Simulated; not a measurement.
Run report: C2F2, frequency calculation

- system: C2F2
- method: MP2/6-31G*, RHF

The geometry was optimised with MP2/6-31G*. Figures and captions count atoms from 1; the log counts them from 0 in places.

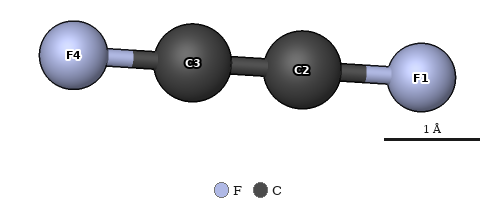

The structure (ball-and-stick view, seen at a tilt; atoms are numbered from 1 in the order of the input). Bond lengths as drawn: C–C 1.20 Å and C–F 1.30 Å.

Input file:
```yaml
crystal:
  periodic: [false, false, false]
  atoms:
    - {symbol: F, position_ang: [-0.139049, 0.130523, 1.885563]}
    - {symbol: C, position_ang: [-0.034417, 0.030883, 0.592060]}
    - {symbol: C, position_ang: [0.062117, -0.061083, -0.602260]}
    - {symbol: F, position_ang: [0.166749, -0.160723, -1.895763]}
basis:
  gaussian:
    orbitals: "6-31G*"
correlation:
  method: mp2
phonons:
  temperatures: {t_min: 298.15, t_max: 298.15, t_step: 1}
```

Run on 1 thread of Intel Xeon (Sapphire Rapids), 64 GiB of memory available, shared host.

Command:
```bash
dft run in.yaml --threads 1 --pin off --max-ram 3480MiB --events-out events.jsonl --progress --plain --runs-dir runs
```

Log:
```
Functional definition: HF
  name "HF"
  exchange = exact_x
  correlation = 0
these checks for a lower state are left out or cut short: cluster_reference
590 factors; integrals over basis functions are off by at most 1.6e-4 eV
mean field evaluation 1: about -7467.2951 eV, gradient 2.2e1 eV
mean field evaluation 2: about -7467.2979 eV, gradient 2.2e1 eV
mean field evaluation 4: about -7468.2695 eV, gradient 2.8e0 eV
mean field evaluation 8: about -7468.2832 eV, gradient 3.2e-3 eV
mean field -7468.28322516 eV, -274.4543463404 hartree, gradient 3.4e-6 eV, S^2 0.000000; 0 other end points of the search recorded, 0 dependent functions left out
4 core orbitals not correlated: weight in the atoms' cores, before any rotation towards them, 1.000 or more for the frozen orbitals, at most 0.000 for the correlated occupied ones
reference -7468.28322516 eV, -274.4543463404 hartree; 11, 11 occupied and 45, 45 virtual orbitals, 590 factors
second order -16.01654432 eV of doubles, -0.00000000 eV of singles
the calculation of the forces begins
these checks for a lower state are left out or cut short: starts, cluster_reference, orbital_swaps, neighbouring_geometries, increment
590 factors; integrals over basis functions are off by at most 1.6e-4 eV
mean field evaluation 16: about -7468.2832 eV, gradient 2.6e-2 eV
mean field -7468.28321639 eV, -274.4543460180 hartree, gradient 1.2e-6 eV, S^2 0.000000; 0 other end points of the search recorded, 0 dependent functions left out
[... from here on the field's lines of each further geometry are left out, up to the last ...]
4 core orbitals not correlated: weight in the atoms' cores, before any rotation towards them, 1.000 or more for the frozen orbitals, at most 0.000 for the correlated occupied ones
reference -7468.27521877 eV, -274.4540521111 hartree; 11, 11 occupied and 45, 45 virtual orbitals, 590 factors
second order -16.02404496 eV of doubles, -0.00000000 eV of singles
the calculation of the forces begins
these checks for a lower state are left out or cut short: starts, cluster_reference, orbital_swaps, neighbouring_geometries, increment
590 factors; integrals over basis functions are off by at most 1.5e-4 eV
mean field -7468.29020078 eV, -274.4546026897 hartree, gradient 1.2e-6 eV, S^2 0.000000; 0 other end points of the search recorded, 0 dependent functions left out
4 core orbitals not correlated: weight in the atoms' cores, before any rotation towards them, 1.000 or more for the frozen orbitals, at most 0.000 for the correlated occupied ones
reference -7468.29020078 eV, -274.4546026897 hartree; 11, 11 occupied and 45, 45 virtual orbitals, 590 factors
second order -16.00906179 eV of doubles, -0.00000000 eV of singles
the calculation of the forces begins
mean field evaluation 128: about -7468.2872 eV, gradient 2.6e-2 eV
Total energy: -7484.29976947 eV, -275.0429434876 hartree
Atom 0 at    -0.139049     0.130523     1.885563 Å, force    -0.000012     0.000017     0.000290 eV/Å
Atom 1 at    -0.034417     0.030883     0.592060 Å, force    -0.000028     0.000009    -0.000100 eV/Å
Atom 2 at     0.062117    -0.061083    -0.602260 Å, force     0.000028    -0.000009     0.000100 eV/Å
Atom 3 at     0.166749    -0.160723    -1.895763 Å, force     0.000012    -0.000017    -0.000290 eV/Å
Dipole moment:    -0.000000     0.000000     0.000000 e Å
Vibrations: 183.94 183.94 275.74 275.74 785.28 1376.92 2520.53 cm⁻¹, zero-point energy 0.347284 eV
Checks for a lower state left out: cluster_reference
```

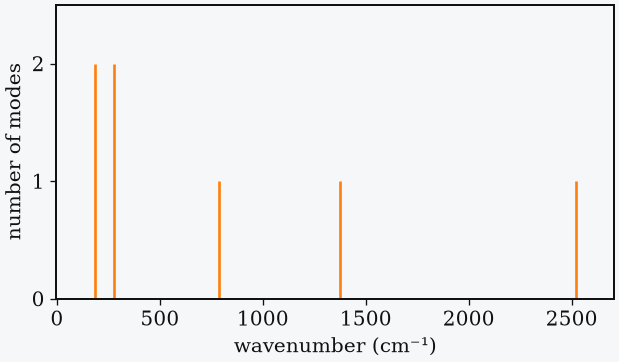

Harmonic vibrational wavenumbers from the force constants; neighbouring modes closer than 11 cm⁻¹ are counted in one stick. 7 modes from 184 to 2521 cm⁻¹, none imaginary.

Results in brief:

```tsv
quantity	value
outcome	converged
total energy	−275.042943 hartree
SCF energy	−274.454346 hartree
MP2 energy	−275.042943 hartree
correlation energy	−0.588597 hartree
basis functions	60
largest force	0.000 eV/Å
SCF solution under orbital rotations	stable
zero-point energy	0.012762 hartree
wavenumbers, lowest and highest	184 and 2521 cm⁻¹
wall time	8.4 s
peak memory	0.12 GiB
```
